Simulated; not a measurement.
# Band structure of bismuthene bilayer

Bismuthene bilayer, with a = 4.207 Å in the plane. These bands were calculated with the PBEsol functional (a plane-wave cutoff of 420 eV and 12 × 12 × 1 k-points). Zero is the top of the valence band.

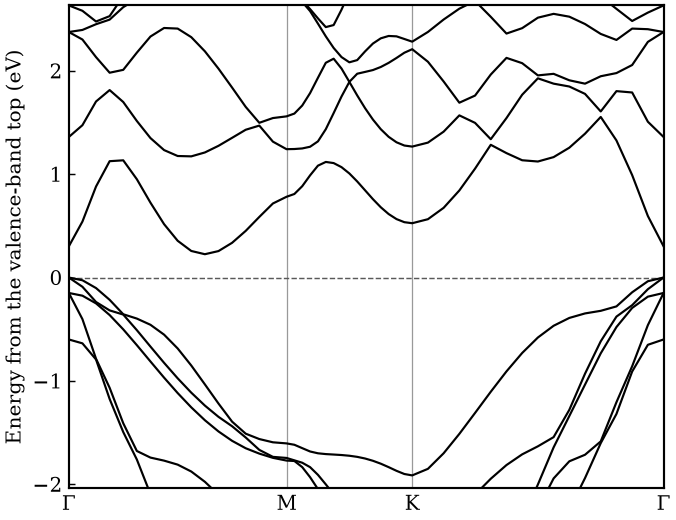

**Where on the path is the highest filled state?** At Γ.

**Where is the bottom of the conduction band?** Between M and Γ (about 38 % of the way from M).

**Is the gap on this path direct, and how large is it?** Indirect, 0.23 eV; the smallest vertical gap is 0.30 eV.

Spin–orbit coupling is left out.

Run time: 18 s on 4 threads of Arm Neoverse V2, shared host (SCF, bands and DOS, PBEsol-D3(BJ), Bi, 4 atoms, k-mesh 12×12×1, cutoff 420 eV).
